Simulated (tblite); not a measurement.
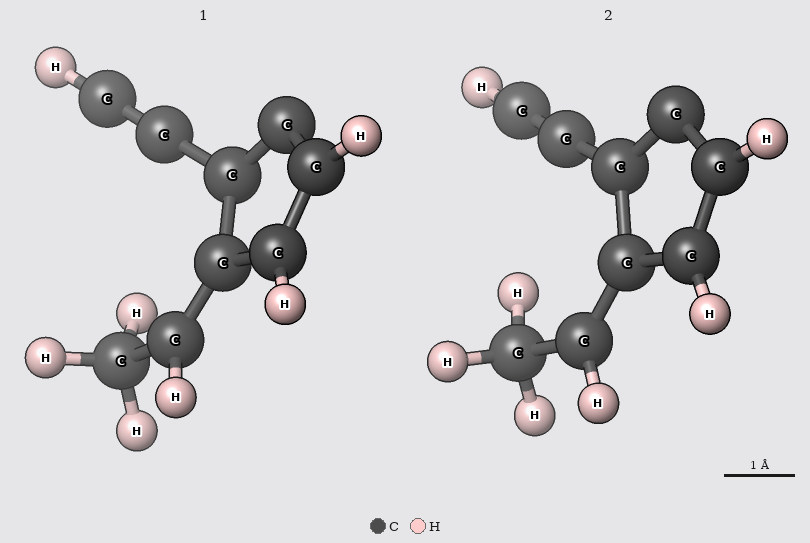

Two geometries of C9H7 (multiplicity 2), drawn at one scale. One is the start of a relaxation, the other its converged end. A ball-and-stick model, seen from a free direction.

These are results of GFN2-xTB geometry optimisation, gas phase (tblite 0.8.0), not measurements. 

### Which one is relaxed?

Structure 2 is the relaxed one. The energy falls by 0.436 eV in 80 geometry steps. The atom that moves furthest after the best rigid fit is an H atom (0.60 Å). Largest moves by element: H 0.60 Å, C 0.39 Å. Some distances before and after: C–C 1.289 → 1.347 Å, C–C 1.426 → 1.398 Å, C–H 1.074 → 1.049 Å, C–C 1.467 → 1.490 Å. Among the angles between lasting bonds that change: C–C–C 121.5° → 128.1°, H–C–H 106.3° → 109.8°, C–C–H 126.1° → 123.5°. The run took 1.1 s on 1 thread of Intel(R) Xeon(R) Processor @ 2.50GHz, on a shared host.
